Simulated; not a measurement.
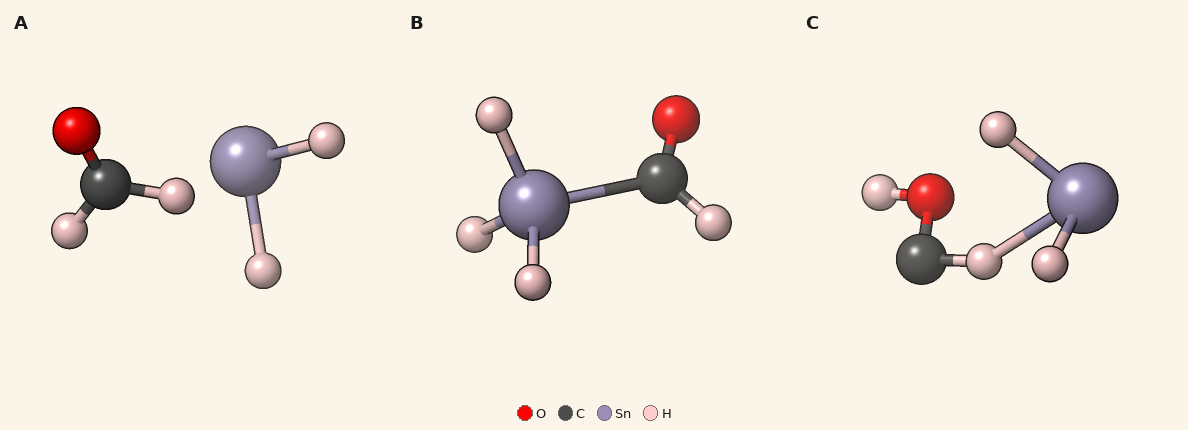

3 stationary structures of one formula. Geometries: PBE-D4/def2-SVP. Electronic energies: PBE-D4/def2-SVP, without zero-point energy. No frequency run is at hand to confirm each as a minimum. Each is one conformer, not always the lowest.

Which structure is the most stable?

B is lowest; A lies 0.357 eV above it (C1), C lies 2.605 eV above it (C1).

Time and hardware: 3 timed runs behind this (inputs of 7 atoms) took 26 to 73 s of wall time each, on 2 threads of Intel Xeon Platinum 8259CL. The hosts were shared, and the program was a development build.
